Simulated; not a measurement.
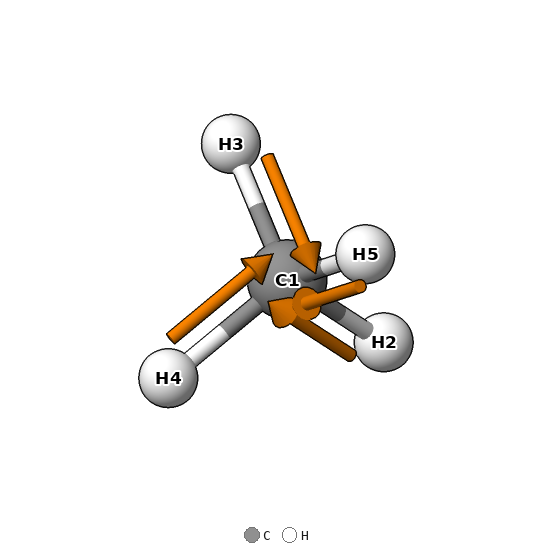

The arrows show one normal mode. Harmonic vibrations computed with RKS PBE0-D4/def2-TZVP at a stationary point of the same level.

What kind of motion is it?

Answer. Mostly in-phase stretching of 4 C–H bonds.

Estimate its harmonic wavenumber.

Answer. 3047 cm⁻¹; it is mode 6 of 9 counted from the lowest.

Time and hardware: the PBE0-D4/def2-TZVP vibrational analysis behind this (5 atoms in its input) took 3.7 s of wall time on 4 threads of Arm Neoverse V1. The host was shared with other jobs. The program was a development build.
